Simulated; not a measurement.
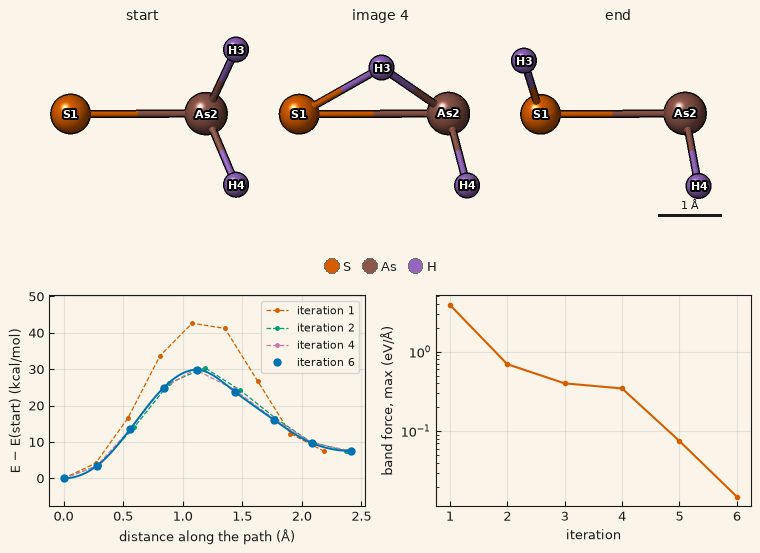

A search for the minimum-energy path of AsH₂S (charge −1) by the nudged elastic band. Images are numbered from 0 (start) to 8 (end). The plot follows the band through its iterations. A ball-and-stick model, seen at a tilt.

These are results of RKS B3LYP-D4/def2-SVP, not measurements. Run with 7 movable images; climbing image; force threshold 0.03 eV/Å; iteration limit 60; starting path through a guess of the saddle point.

Question: Did the band converge, and can the barrier be trusted?

Answer: The result is final at these settings. The band converged in 6 iterations. The largest component of the band force went from 3.9 to 0.015 eV/Å. The climbing image converged on the top of the path. Its vibrational analysis gives one imaginary mode (945i cm⁻¹), as a transition state must have. The first iteration put the highest image at 42.7 kcal/mol. The highest point, image 4, lies 29.9 kcal/mol above the start and 22.3 kcal/mol above the end; the end is at +7.6 kcal/mol relative to the start.

Limits of the set-up: the basis has no diffuse functions, which an anion needs.

Cost: 80 s on 1 thread of Arm Neoverse V1, on a shared host, peak memory 0.12 GiB.
